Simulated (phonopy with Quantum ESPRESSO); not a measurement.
# Atomic motion in the optical modes of SiGe

A single layer of SiGe with a hexagonal cell, 0.5 Å from its lowest to its highest nuclei, with a = 3.874 Å in the plane. Drawn are two of the zone-centre modes. The arrows give direction and relative size of each atom's displacement. Modes computed with LDA in Quantum ESPRESSO and phonopy from the forces in 1 × 1 × 1 supercells with displaced atoms (12 × 12 × 1 k-points for the unit cell).

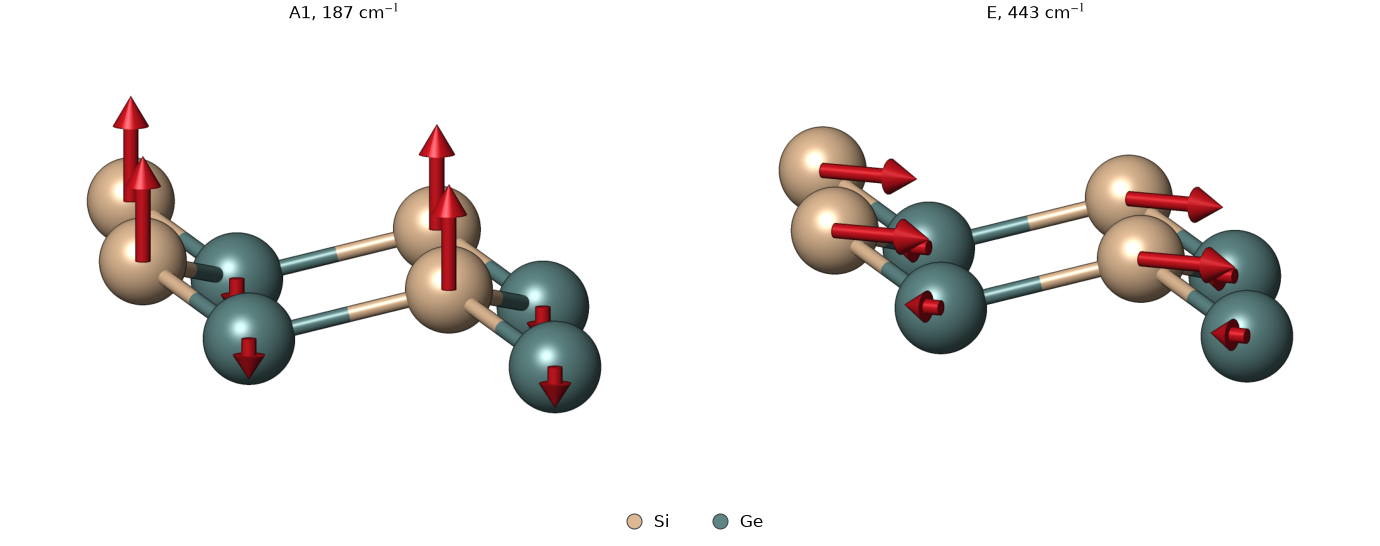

The A1 mode at 187 cm⁻¹: the Si and Ge atoms move against each other, Si 2.6 times as far as Ge, the inverse of their mass ratio. The E mode at 443 cm⁻¹ is twofold, so the motion can also point elsewhere; in it the Si and Ge atoms move against each other, Si 2.6 times as far as Ge, the inverse of their mass ratio.

Measured cost: 2.4 min on 4 threads of Arm Neoverse V1, shared host (Quantum ESPRESSO, forces on displaced supercells, LDA, SiGe, 2 atoms, k-mesh 12×12×1, supercell 1×1×1).

[This study's Quantum ESPRESSO runs used version 7.5.]
